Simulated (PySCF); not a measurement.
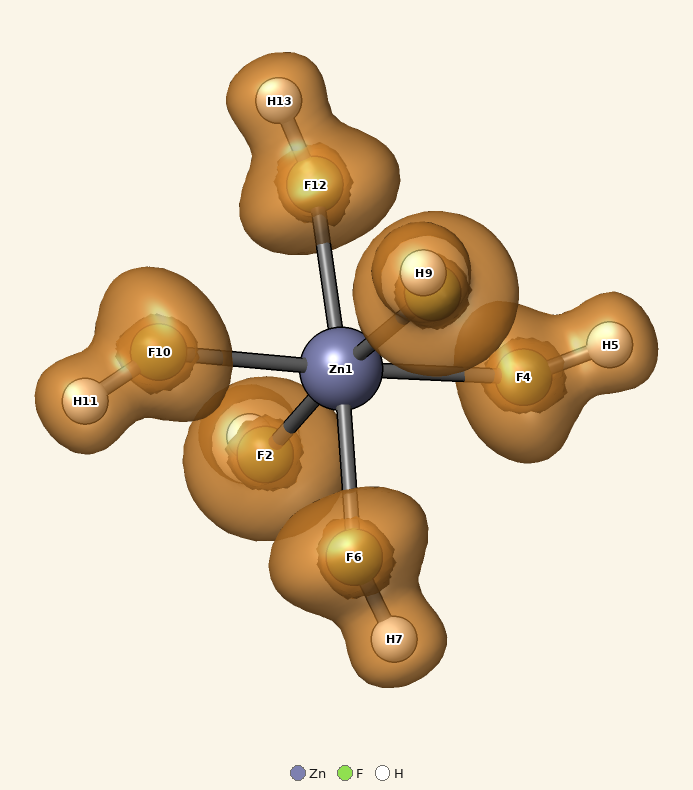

Figure 1: F6H6Zn (charge +2). Isosurface of the electron localisation function at 0.75 (orange), seen at an oblique angle. Only the valence region is drawn (cores and ρ < 0.01 e/Å³ removed).

Geometry: PBE0-D3(BJ)/def2-SVPD.

Method: wB97M-D3(BJ)/def2-SVPD, SCF density, gas phase (PySCF 2.14.0).

Input file:

```
{"job": {"kind": "inter", "xc": "wB97M-D3(BJ)", "basis": "def2-SVPD", "pairs": false}, "charge": 2, "multiplicity": 1, "parts": [{"atoms": "0-0", "charge": 2, "multiplicity": 1}, {"atoms": "1-2", "charge": 0, "multiplicity": 1}, {"atoms": "3-4", "charge": 0, "multiplicity": 1}, {"atoms": "5-6", "charge": 0, "multiplicity": 1}, {"atoms": "7-8", "charge": 0, "multiplicity": 1}, {"atoms": "9-10", "charge": 0, "multiplicity": 1}, {"atoms": "11-12", "charge": 0, "multiplicity": 1}]}
Zn    -2.226320    -0.329832    -0.331717
F     -1.469383     1.579045    -0.547636
H     -0.724509     2.098751    -0.318916
F     -0.714702    -0.978603    -1.577240
H     -0.245709    -1.733977    -1.871518
F     -3.497532     0.134429    -1.894274
H     -3.525905     0.369723    -2.800479
F     -2.924950    -2.275640    -0.290644
H     -3.644691    -2.830161    -0.063569
F     -3.707503     0.275014     0.980080
H     -4.429058     0.866748     1.065163
F     -0.969906    -0.647187     1.281118
H     -0.911800    -0.912058     2.177569
```

Run with:

```sh
OMP_NUM_THREADS=1 python cluster_run.py task.json out
```

### Describe the localisation domains.

The ELF exceeds this value in six joined regions spread over several atoms (F, H), in which their bonds and any lone pairs are merged.

Values along some short contacts:
Zn–F (2.06 Å): the ELF is about 0.05 at the midpoint. F–H (0.94 Å): the ELF climbs to about 1 towards the hydrogen, as it does in any bond to H (a covalent bond by its length).

Cost: the PySCF run behind this (13 atoms in its input) took 2.3 min (wall time) on one thread of Arm Neoverse V2, with a peak memory of 0.87 GiB. The host was shared, so the time is rough.
